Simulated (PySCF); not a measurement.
# AtBr (charge +1, doublet): what the fields show

```yaml
atoms:
  - { symbol: At, position_ang: [0.0000, 0.0000, -0.6854] }
  - { symbol: Br, position_ang: [0.0000, 0.0000, 1.8236] }
```

Core potentials replace the inner electrons of At.

Theory: PBE0/cc-pVDZ(-PP), non-relativistic Hamiltonian with scalar-relativistic core potentials where named, at a bond length of 2.509 Å (PySCF).

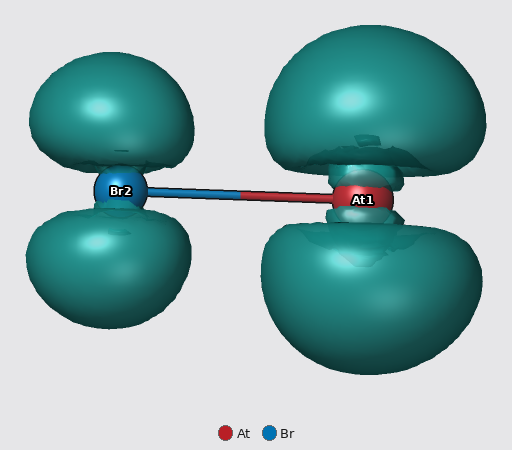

Figure 1. Isosurfaces of the spin density (α minus β) at +0.02 (teal) and −0.02 e/Å³ (pink), seen from one side.

Q: Where is the unpaired spin?

A: The unpaired spin (1 electron) lies mostly on At1 (about 0.7) and Br2 (about 0.3), in electrons by Hirshfeld's partition.

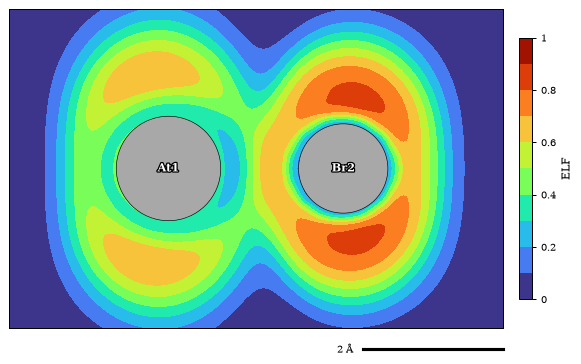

Figure 2. Electron localisation function on a plane that holds the molecular axis. Grey discs cover the atomic cores.

Q: Interpret the plot.

A:
- Atoms in the plane: At and Br.
- At–Br (2.51 Å): the ELF peaks at about 0.65 between the atoms.
- The ELF also peaks beside Br2, away from the bonds: non-bonding electrons, paired or unpaired.

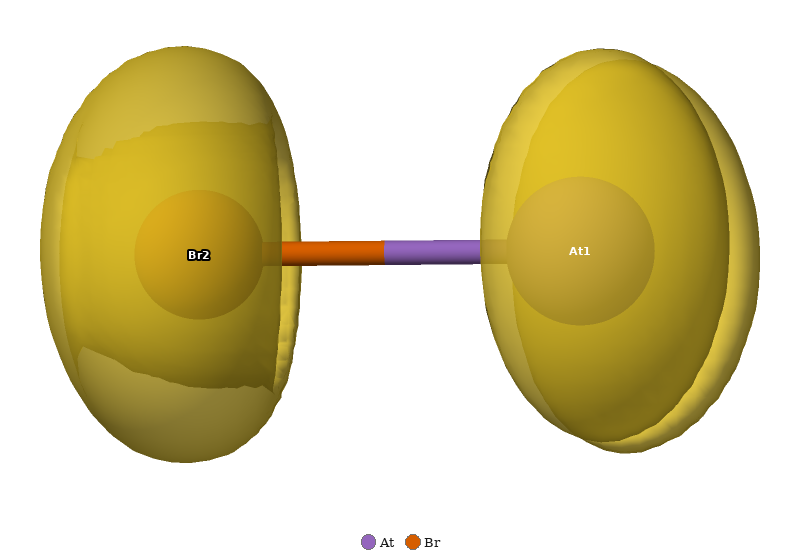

Figure 3. Isosurface of the electron localisation function at 0.75 (yellow), seen from one side. Core shells and regions of very low density are left out.

Q: Where are the electrons localised?

A: The ELF exceeds this value in two lobes on At, pointing away from the bonds (non-bonding electrons) and one region wrapped around Br (its lone pairs, merged into a ring or cap).
